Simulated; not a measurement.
Consider HfNb$_{3}$O$_{3}$.

The calculation's input:

```
crystal:
  lattice:
    - [3.3630302059, -3.3589779905, 0.006904319]
    - [3.3630302059, 3.3589779905, 0.006904319]
    - [-3.3285448664, 0.0, 4.4543589865]
  atoms:
    - { symbol: Hf, position: [0.1206583987, 0.1206583987, 0.0373269506] }
    - { symbol: Nb, position: [0.4606789619, 0.4606789619, 0.8885796479] }
    - { symbol: Nb, position: [0.8100941964, 0.2333654648, 0.4672371641] }
    - { symbol: Nb, position: [0.2333654648, 0.8100941964, 0.4672371641] }
    - { symbol: O, position: [0.678830993, 0.0910150107, 0.7163282906] }
    - { symbol: O, position: [0.0910150107, 0.678830993, 0.7163282906] }
    - { symbol: O, position: [0.8591089546, 0.8591089546, 0.1348544225] }
basis:
  ecutwfc: 420
kpoints:
  mp_grid: { grid: [8, 8, 8] }
hamiltonian:
  xc: pbe
scf:
  occupations: { method: gaussian, width: 0.1 }
output:
  forces: true
  stress: true
  eigenvalues: true
  write_density: true
  write_potential: true
  elf: true
  volumetric_format: npy
relax:
  adjacent_minimum: "off"
  f_tol: 0.01
  max_steps: 30
  cell: { stress_tol: 0.1, fix: [volume] }
```

Run with:

```sh
dft run input.yaml --threads 1 --pin off --max-ram 2560MiB --backend cpu --events-out ev --progress --plain --runs-dir out
```

Below, planes, directions and counts refer to the conventional cell (a = 6.78 Å, b = 6.69 Å, c = 5.53 Å, α = 90.00°, β = 126.55°, γ = 90.00°).

The fields are those of the relaxed geometry.

Space group Cm; a cell that goes back to a database of computed crystals (as listed there, or changed since), not necessarily the ambient phase; a generated structure, not necessarily the stable one; changed on purpose from its base cell (volume × 0.97, shape and atoms relaxed); computed pressure about 4 GPa in this cell; computed without spin polarisation.

These are results of an electronic-structure code, DFT PBE, scalar-relativistic, plane waves, PAW, not measurements.

### Predict the valence pseudo-density and electron localisation function between the atoms.

Hf–Nb (2.88 Å): ρ at the midpoint is about 0.31 e/Å³; the ELF is about 0.30 at the midpoint.
Hf–O (2.15 Å): ρ is about 0.64 e/Å³ halfway; the ELF peaks at about 0.85 in the valence shell of O, 0.6 Å from its nucleus, and drops to about 0.15 between the two atoms: no localised pair shows between them.

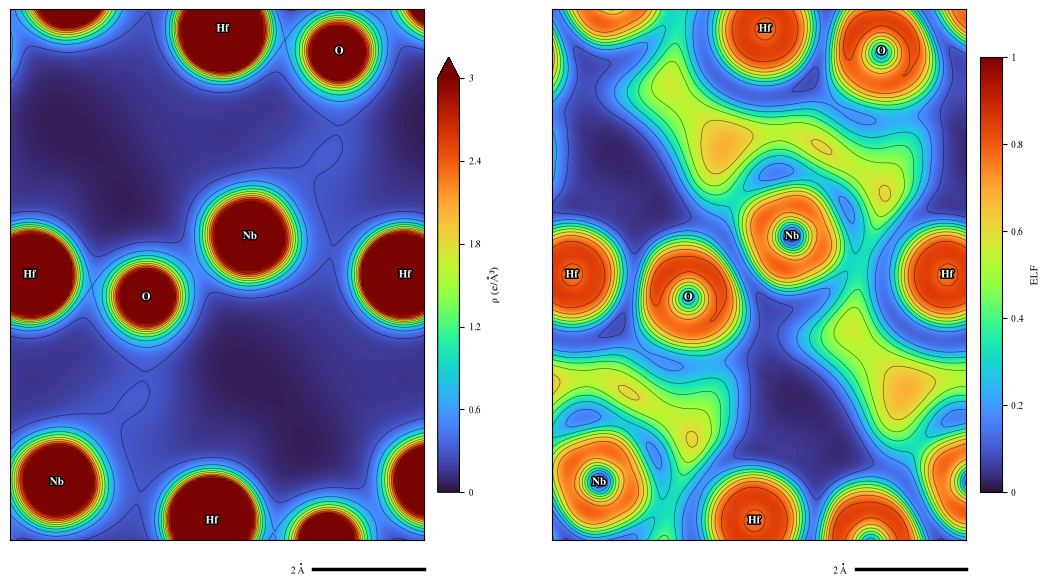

Computed valence pseudo-density and electron localisation function on the (010) plane of the conventional cell, in this order. 

The density is the valence pseudo-density of a PAW calculation; it isn't the true density close to the nuclei.

The PBE fixed-volume relaxation behind this (7 atoms in its input) needed 9.9 min of wall time on one thread of Intel Xeon at 2.7 GHz, with a peak memory of 0.81 GiB. The host was shared, and the program was a development build.
